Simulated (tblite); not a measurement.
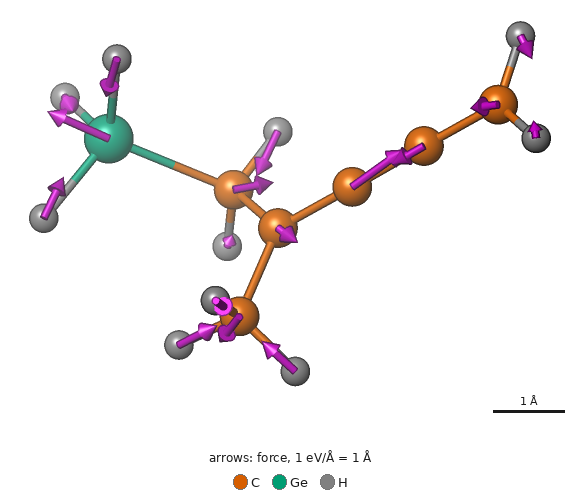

Starting geometry of C6H10Ge with the computed forces as purple arrows. The picture is a ball-and-stick view, seen at a tilt.

Method: GFN2-xTB geometry optimisation, gas phase (tblite). 

### What follows when this structure is relaxed?

It isn't relaxed: the largest force vector, on the Ge atom, is 1.01 eV/Å. The final displacements have little in common with the starting forces (cosine between the two patterns 0.27). The largest moves after the best rigid fit, 1.11 Å, are those of H atoms. Largest moves by element: H 1.11 Å, Ge 0.16 Å, C 0.13 Å. Some distances before and after: Ge–H 1.555 → 1.493 Å, C–Ge 1.947 → 1.987 Å, C–H 1.117 → 1.092 Å, C–C 1.513 → 1.498 Å. Among the angles between lasting bonds that change: C–C–C 120.7° → 116.7°, C–C–C 118.2° → 121.8°, H–C–H 120.3° → 117.1°. Among other motions, groups turn about C–C by about 60°. After 127 geometry steps the energy has fallen by 20.0 kJ/mol.

Run time: the GFN2-xTB geometry optimisation behind this (17 atoms in its input) needed 1.3 s of wall time on one thread of Arm Neoverse N1, with a peak memory of 0.18 GiB. The host was shared with other jobs.
